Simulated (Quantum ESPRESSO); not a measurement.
# Band structure of 2H-MoTe₂, 1 layer, rectangular cell

2H-MoTe₂, 1 layer, rectangular cell, a = 3.566 Å and b = 6.177 Å in the plane. These bands were calculated in Quantum ESPRESSO with the PBE functional. Dots are the computed points. Zero is the top of the valence band.

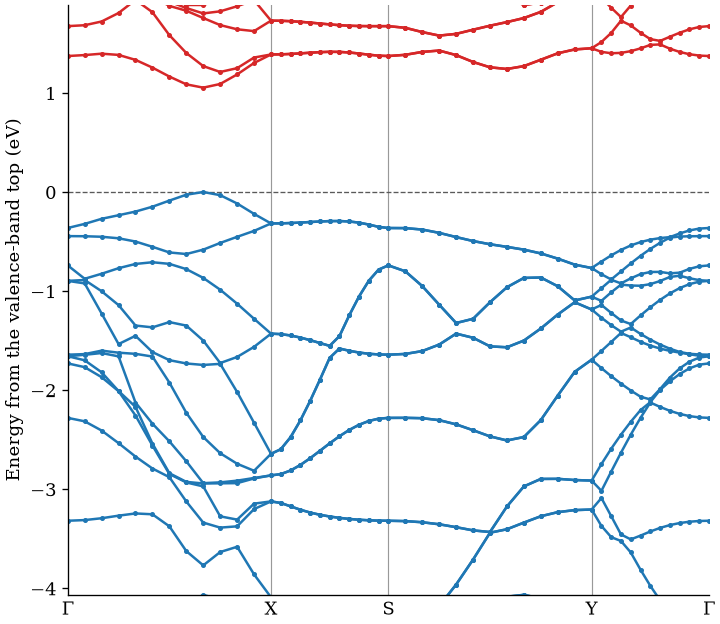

Both band edges lie between X and Γ (about 33 % of the way from X) on this path. The smallest gap on the path, 1.05 eV, is a vertical one to within 0.01 eV. PBE as a rule gives too small a gap, so the measured one is probably larger. Spin–orbit coupling is left out.

| point | highest filled (eV) | lowest empty (eV) | difference (eV) |
| --- | --- | --- | --- |
| Γ | −0.36 | 1.37 | 1.74 |
| X | −0.32 | 1.39 | 1.71 |
| S | −0.36 | 1.37 | 1.74 |
| Y | −0.77 | 1.45 | 2.22 |

Wall times in the study that this comes from, which may hold more runs than are used here (Quantum ESPRESSO's pw.x, PBE, Te2Mo, 6 atoms, cutoff 40 Ry), all on 4 MPI ranks of Arm Neoverse V2, shared host:

| run | k-mesh | wall time |
| --- | --- | --- |
| SCF | 8×6×1 | 67 s |
| bands at fixed density | – | 73 s |

Each time is that of one step. Some steps read the files of earlier runs, which need not all be listed here.

[This study's Quantum ESPRESSO runs used version 7.5.]
